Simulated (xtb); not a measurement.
# Geometry relaxation, with input and output: C₂H₄SSi (part 3 of 3)

C₂H₄SSi, SMILES S=C1C[SiH2]1; GFN2-xTB (xtb 6.7.1). 

Geometry of the input (Å):
```
S  -1.7502  1.2364  1.3954
C  -0.7703  0.5129  0.3525
C  0.6286  0.5279  0.1403
Si -0.0724  -0.9950  -0.6026
H  0.9857  1.3654  -0.5130
H  1.2936  0.5134  1.0189
H  -0.2602  -0.9011  -2.0045
H  -0.0523  -2.2659  0.0413
```

**Output, continued**
```
          ...................................................
          :                      SETUP                      :
          :.................................................:
          :  # basis functions                  32          :
          :  # atomic orbitals                  30          :
          :  # shells                           14          :
          :  # electrons                        22          :
          :  max. iterations                   250          :
          :  Hamiltonian                  GFN2-xTB          :
          :  restarted?                      false          :
          :  GBSA solvation                  false          :
          :  PC potential                    false          :
          :  electronic temp.          300.0000000     K    :
          :  accuracy                    1.0000000          :
          :  -> integral cutoff          0.2500000E+02      :
          :  -> integral neglect         0.1000000E-07      :
          :  -> SCF convergence          0.1000000E-05 Eh   :
          :  -> wf. convergence          0.1000000E-03 e    :
          :  Broyden damping             0.4000000          :
          :  net charge                          0          :
          :  unpaired electrons                  0          :
          ...................................................

 iter      E             dE          RMSdq      gap      omega  full diag
   1    -11.3262158 -0.113262E+02  0.724E-05    1.05       0.0  T
   2    -11.3262158  0.612843E-12  0.439E-05    1.05     805.6  T
   3    -11.3262158  0.112088E-11  0.441E-05    1.05     801.0  T

   *** convergence criteria satisfied after 3 iterations ***

         #    Occupation            Energy/Eh            Energy/eV
      -------------------------------------------------------------
         1        2.0000           -0.7516858             -20.4544
       ...           ...                  ...                  ...
         5        2.0000           -0.4995932             -13.5946
         6        2.0000           -0.4830077             -13.1433
         7        2.0000           -0.4543520             -12.3635
         8        2.0000           -0.4476599             -12.1814
         9        2.0000           -0.4195347             -11.4161
        10        2.0000           -0.3851107             -10.4794
        11        2.0000           -0.3378079              -9.1922 (HOMO)
        12                         -0.2992197              -8.1422 (LUMO)
        13                         -0.2311448              -6.2898
        14                         -0.1926951              -5.2435
        15                         -0.1465574              -3.9880
        16                         -0.1426207              -3.8809
       ...                                ...                  ...
        30                          0.7743071              21.0700
      -------------------------------------------------------------
                  HL-Gap            0.0385883 Eh            1.0500 eV
             Fermi-level           -0.3185138 Eh           -8.6672 eV

 SCC (total)                   0 d,  0 h,  0 min,  0.003 sec
 SCC setup                      ...        0 min,  0.000 sec (  1.617%)
 Dispersion                     ...        0 min,  0.000 sec (  0.649%)
 classical contributions        ...        0 min,  0.000 sec (  0.240%)
 integral evaluation            ...        0 min,  0.001 sec ( 27.724%)
 iterations                     ...        0 min,  0.001 sec ( 19.228%)
 molecular gradient             ...        0 min,  0.001 sec ( 48.090%)
 printout                       ...        0 min,  0.000 sec (  2.250%)

         :::::::::::::::::::::::::::::::::::::::::::::::::::::
         ::                     SUMMARY                     ::
         :::::::::::::::::::::::::::::::::::::::::::::::::::::
         :: total energy             -11.196925935251 Eh    ::
         :: gradient norm              0.000534161569 Eh/a0 ::
         :: HOMO-LUMO gap              1.050040496111 eV    ::
         ::.................................................::
         :: SCC energy               -11.326212780188 Eh    ::
         :: -> isotropic ES            0.018213139856 Eh    ::
         :: -> anisotropic ES          0.000156124179 Eh    ::
         :: -> anisotropic XC          0.008068687350 Eh    ::
         :: -> dispersion             -0.004969804578 Eh    ::
         :: repulsion energy           0.129286844938 Eh    ::
         :: add. restraining           0.000000000000 Eh    ::
         :: total charge               0.000000000000 e     ::
         :::::::::::::::::::::::::::::::::::::::::::::::::::::

           -------------------------------------------------
          |                Property Printout                |
           -------------------------------------------------

    * Orbital Energies and Occupations

         #    Occupation            Energy/Eh            Energy/eV
      -------------------------------------------------------------
         1        2.0000           -0.7516858             -20.4544
         2        2.0000           -0.6987352             -19.0136
         3        2.0000           -0.5870719             -15.9750
         4        2.0000           -0.5425296             -14.7630
         5        2.0000           -0.4995932             -13.5946
         6        2.0000           -0.4830077             -13.1433
         7        2.0000           -0.4543520             -12.3635
         8        2.0000           -0.4476599             -12.1814
         9        2.0000           -0.4195347             -11.4161
        10        2.0000           -0.3851107             -10.4794
        11        2.0000           -0.3378079              -9.1922 (HOMO)
        12                         -0.2992197              -8.1422 (LUMO)
        13                         -0.2311448              -6.2898
        14                         -0.1926951              -5.2435
        15                         -0.1465574              -3.9880
        16                         -0.1426207              -3.8809
        17                         -0.1189478              -3.2367
        18                         -0.1097921              -2.9876
        19                         -0.0096429              -0.2624
        20                          0.0143746               0.3912
        21                          0.0160661               0.4372
        22                          0.0782408               2.1290
       ...                                ...                  ...
        30                          0.7743071              21.0700
      -------------------------------------------------------------
                  HL-Gap            0.0385883 Eh            1.0500 eV
             Fermi-level           -0.3185138 Eh           -8.6672 eV

     #   Z          covCN         q      C6AA      α(0)
     1  16 S        0.991    -0.240   149.337    20.669
     2   6 C        2.832    -0.002    28.060     8.680
     3   6 C        3.710    -0.165    23.863     6.981
     4  14 Si       3.601     0.410   100.334    19.238
     5   1 H        0.925     0.057     2.236     2.339
     6   1 H        0.925     0.051     2.310     2.377
     7   1 H        0.922    -0.056     4.241     3.221
     8   1 H        0.922    -0.055     4.223     3.214

 Mol. C6AA /au·bohr⁶  :       1548.867925
 Mol. C8AA /au·bohr⁸  :      61760.082403
 Mol. α(0) /au        :         66.718556

Wiberg/Mayer (AO) data.
largest (>0.10) Wiberg bond orders for each atom

 ---------------------------------------------------------------------------
     #   Z sym  total        # sym  WBO       # sym  WBO       # sym  WBO
 ---------------------------------------------------------------------------
     1  16 S    2.118 --     2 C    1.865     4 Si   0.129
     2   6 C    3.864 --     1 S    1.865     3 C    1.062     4 Si   0.849
     3   6 C    3.950 --     2 C    1.062     6 H    0.953     5 H    0.944
                             4 Si   0.862
     4  14 Si   3.605 --     8 H    0.873     7 H    0.872     3 C    0.862
                             2 C    0.849     1 S    0.129
     5   1 H    0.997 --     3 C    0.944
     6   1 H    0.997 --     3 C    0.953
     7   1 H    0.997 --     4 Si   0.872
     8   1 H    0.997 --     4 Si   0.873
 ---------------------------------------------------------------------------

Topologies differ in total number of bonds
Writing topology from bond orders to xtbtopo.mol

molecular dipole:
                 x           y           z       tot (Debye)
 q only:        0.768      -0.944      -0.891
   full:        0.930      -0.907      -0.889       4.000
molecular quadrupole (traceless):
                xx          xy          yy          xz          yz          zz
 q only:       -1.364       3.313       1.305       3.334      -1.488       0.059
  q+dip:       -3.255       4.204       2.382       4.451      -2.089       0.874
   full:       -3.419       3.801       2.462       4.365      -2.214       0.957

           -------------------------------------------------
          |                Geometry Summary                 |
           -------------------------------------------------

      molecular mass/u    :       88.2035209
   center of mass at/Å    :       -0.6932870       0.2586589       0.3602105
  moments of inertia/u·Å² :        0.3897139E+02   0.1954641E+03   0.2248622E+03
rotational constants/cm⁻¹ :        0.4325643E+00   0.8624416E-01   0.7496871E-01

 * 7 selected distances

     #   Z          #   Z                                           value/Å
     1  16 S        2   6 C                                       1.6092702
     2   6 C        4  14 Si                                      1.8761819
     3   6 C        4  14 Si                                      1.9103345 (max)
     3   6 C        5   1 H                                       1.0845309
     3   6 C        6   1 H                                       1.0845114 (min)
     4  14 Si       7   1 H                                       1.4486517
     4  14 Si       8   1 H                                       1.4494027

 * 4 distinct bonds (by element types)

   Z      Z             #   av. dist./Å        max./Å        min./Å
   1 H    6 C           2     1.0845212     1.0845309     1.0845114
   1 H   14 Si          2     1.4490272     1.4494027     1.4486517
   6 C   14 Si          2     1.8932582     1.9103345     1.8761819
   6 C   16 S           1     1.6092702     1.6092702     1.6092702

optimized geometry written to: xtbopt.xyz

           -------------------------------------------------
          | TOTAL ENERGY              -11.196925935251 Eh   |
          | GRADIENT NORM               0.000534161569 Eh/α |
          | HOMO-LUMO GAP               1.050040496111 eV   |
           -------------------------------------------------

------------------------------------------------------------------------
------------------------------------------------------------------------
 total:
 *  cpu-time:     0 d,  0 h,  0 min,  0.074 sec
 * ratio c/w:     0.986 speedup
 SCF:
 *  cpu-time:     0 d,  0 h,  0 min,  0.008 sec
 * ratio c/w:     0.982 speedup
 ANC optimizer:
 *  cpu-time:     0 d,  0 h,  0 min,  0.052 sec
 * ratio c/w:     0.987 speedup
```

**File xtbopt.xyz**
```
8
 energy: -11.196925935251 gnorm: 0.000534161569 xtb: 6.7.1
S           -1.82385519279382        1.21141455311577        1.36504251190490
C           -0.75782666223019        0.48370684992584        0.40391041055069
C            0.70906209631474        0.55302553484116        0.16140318768177
Si          -0.14672700510638       -0.96791795187254       -0.61559949212491
H            1.01916530170870        1.33718160997661       -0.52061030219160
H            1.34131338341664        0.55435537182337        1.04255092254009
H           -0.29724400952093       -0.92534459619067       -2.05578120480186
H           -0.04150791178878       -2.25256137161955        0.04726396644091
```

**Standard error**
```
normal termination of xtb
```

**Trajectory as extended XYZ (Å, eV, eV/Å), 11 frames, from step=0 to step=10**
```
8
Properties=species:S:1:pos:R:3 step=0 energy=-304.43723
S    -1.7502    1.2364    1.3954
C    -0.7703    0.5129    0.3525
C     0.6286    0.5279    0.1403
Si   -0.0724   -0.9950   -0.6026
H     0.9857    1.3654   -0.5130
H     1.2936    0.5134    1.0189
H    -0.2602   -0.9011   -2.0045
H    -0.0523   -2.2659    0.0413
8
Properties=species:S:1:pos:R:3 step=1 energy=-304.60929
S    -1.7731    1.2346    1.4017
C    -0.7801    0.5046    0.3721
C     0.6539    0.5395    0.1455
Si   -0.1057   -0.9882   -0.6083
H     1.0109    1.3398   -0.5176
H     1.3013    0.5408    1.0274
H    -0.2648   -0.9055   -2.0405
H    -0.0401   -2.2718    0.0479
8
Properties=species:S:1:pos:R:3 step=2 energy=-304.67377
S    -1.7956    1.2284    1.3988
C    -0.7780    0.4917    0.3914
C     0.6873    0.5508    0.1518
Si   -0.1366   -0.9795   -0.6146
H     1.0228    1.3248   -0.5252
H     1.3116    0.5629    1.0410
H    -0.2715   -0.9165   -2.0610
H    -0.0377   -2.2688    0.0460
8
Properties=species:S:1:pos:R:3 step=3 energy=-304.68018
S    -1.8062    1.2192    1.3887
C    -0.7709    0.4853    0.3951
C     0.7011    0.5550    0.1569
Si   -0.1380   -0.9755   -0.6158
H     1.0249    1.3277   -0.5285
H     1.3203    0.5680    1.0477
H    -0.2840   -0.9215   -2.0593
H    -0.0449   -2.2643    0.0432
8
Properties=species:S:1:pos:R:3 step=4 energy=-304.68238
S    -1.8131    1.2140    1.3801
C    -0.7655    0.4828    0.3974
C     0.7072    0.5562    0.1607
Si   -0.1416   -0.9721   -0.6153
H     1.0225    1.3310   -0.5289
H     1.3292    0.5663    1.0484
H    -0.2889   -0.9238   -2.0565
H    -0.0475   -2.2604    0.0422
8
Properties=species:S:1:pos:R:3 step=5 energy=-304.68333
S    -1.8170    1.2110    1.3737
C    -0.7614    0.4827    0.3988
C     0.7088    0.5557    0.1627
Si   -0.1447   -0.9697   -0.6147
H     1.0194    1.3333   -0.5270
H     1.3360    0.5630    1.0466
H    -0.2908   -0.9249   -2.0548
H    -0.0479   -2.2572    0.0429
8
Properties=species:S:1:pos:R:3 step=6 energy=-304.68368
S    -1.8189    1.2096    1.3706
C    -0.7593    0.4834    0.4001
C     0.7083    0.5548    0.1630
Si   -0.1467   -0.9683   -0.6146
H     1.0180    1.3341   -0.5250
H     1.3393    0.5606    1.0446
H    -0.2911   -0.9252   -2.0549
H    -0.0472   -2.2551    0.0445
8
Properties=species:S:1:pos:R:3 step=7 energy=-304.68378
S    -1.8203    1.2087    1.3693
C    -0.7582    0.4841    0.4015
C     0.7076    0.5539    0.1623
Si   -0.1474   -0.9677   -0.6150
H     1.0183    1.3342   -0.5235
H     1.3404    0.5592    1.0431
H    -0.2916   -0.9251   -2.0560
H    -0.0463   -2.2535    0.0464
8
Properties=species:S:1:pos:R:3 step=8 energy=-304.68382
S    -1.8212    1.2088    1.3689
C    -0.7582    0.4841    0.4022
C     0.7080    0.5537    0.1619
Si   -0.1472   -0.9678   -0.6153
H     1.0191    1.3345   -0.5233
H     1.3402    0.5587    1.0432
H    -0.2926   -0.9251   -2.0562
H    -0.0457   -2.2532    0.0469
8
Properties=species:S:1:pos:R:3 step=9 energy=-304.68385
S    -1.8227    1.2096    1.3672
C    -0.7580    0.4840    0.4031
C     0.7087    0.5534    0.1616
Si   -0.1470   -0.9678   -0.6155
H     1.0193    1.3357   -0.5223
H     1.3408    0.5568    1.0429
H    -0.2947   -0.9252   -2.0561
H    -0.0440   -2.2527    0.0472
8
Properties=species:S:1:pos:R:3 step=10 energy=-304.68388
S    -1.8239    1.2114    1.3650
C    -0.7578    0.4837    0.4039
C     0.7091    0.5530    0.1614
Si   -0.1467   -0.9679   -0.6156
H     1.0192    1.3372   -0.5206
H     1.3413    0.5544    1.0426
H    -0.2972   -0.9253   -2.0558
H    -0.0415   -2.2526    0.0473
```

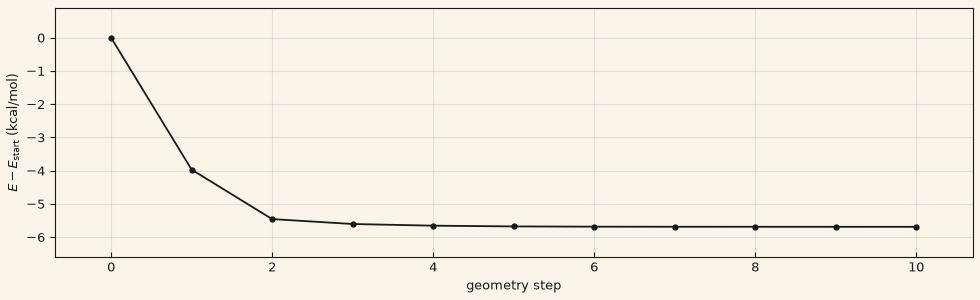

*Progress of the relaxation, step by step (steps are counted from 0).*

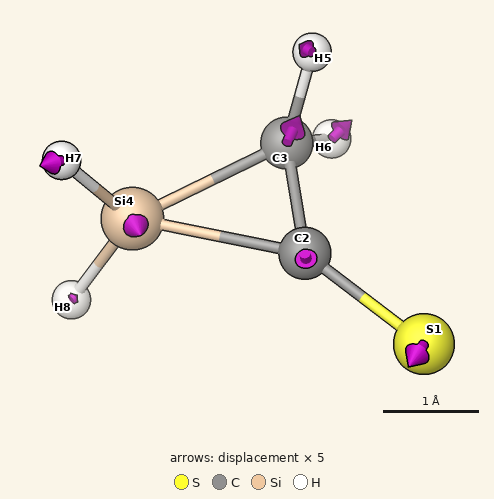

*The starting structure with the displacements as pink arrows, magnified 5 times (ball-and-stick view, seen at a tilt). The two geometries are laid on each other by the best rigid fit.*

The atom that moves furthest after the best rigid fit is C3 (0.087 Å). Largest moves by element: C 0.087 Å, S 0.083 Å, Si 0.080 Å, H 0.068 Å. Among the contacts that change: C3–Si4 1.834 → 1.910 Å, C2–C3 1.415 → 1.488 Å, C2–Si4 1.917 → 1.876 Å, C3–H5 1.121 → 1.085 Å. Among the angles that change: C2–Si4–H7 113.1° → 118.9°, C2–C3–Si4 71.0° → 65.7°, C3–Si4–H8 123.5° → 119.2°. Over 10 geometry steps the energy falls by 5.69 kcal/mol. (Atoms are counted from 1 in the order of the input.)

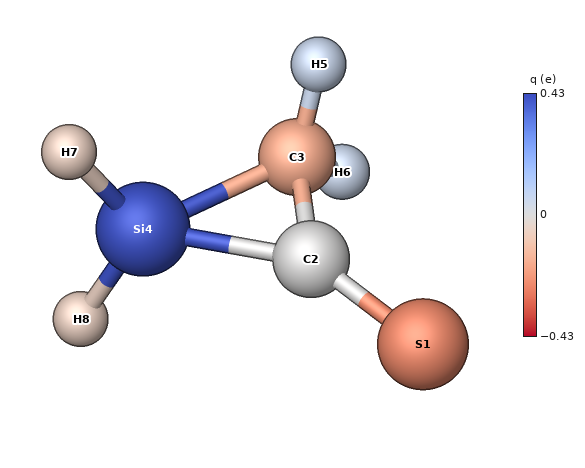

*Mulliken charges, as the colour of each atom (ball-and-stick view, seen at a tilt; atoms are numbered from 1 in the order of the input).*

By element: S −0.24, C −0.17 to 0.00, Si +0.41 and H −0.06 to +0.06 e.

**Key numbers**

| quantity | value |
| --- | --- |
| outcome | converged |
| electrons treated | 22 |
| total energy | −11.196926 hartree |
| dispersion energy | −0.004970 hartree |
| basis functions | 32 |
| HOMO | −9.19 eV |
| LUMO | −8.14 eV |
| dipole moment | 4.00 D |
| peak memory | 0.071 GiB |

**Remarks**

Settings noted for this run: method = gfn2-xtb; task = optimise; x = {"model_hessian": "lindh"}; opt_level = tight; partner = base.
